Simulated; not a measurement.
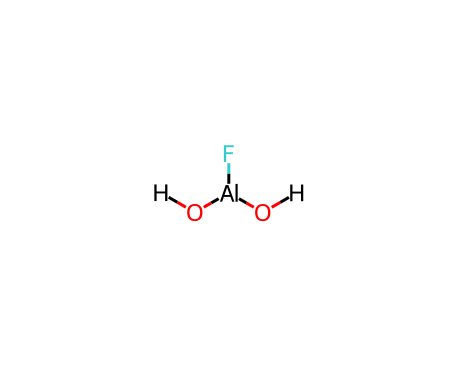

The picture comes from a calculation with the program.

A structural formula.

### Give its SMILES.

[OH][Al]([OH])[F]

### What is the molecular formula?

AlFH2O2.

### An optimisation with PBE0-D4/def2-TZVP gave a structure of which point group?

Cs.

Run time: the PBE0-D4/def2-TZVP relaxation behind this (6 atoms in its input) took 48 s of wall time on 2 threads of AMD EPYC 7R13. The host was shared, and the program was a development build.
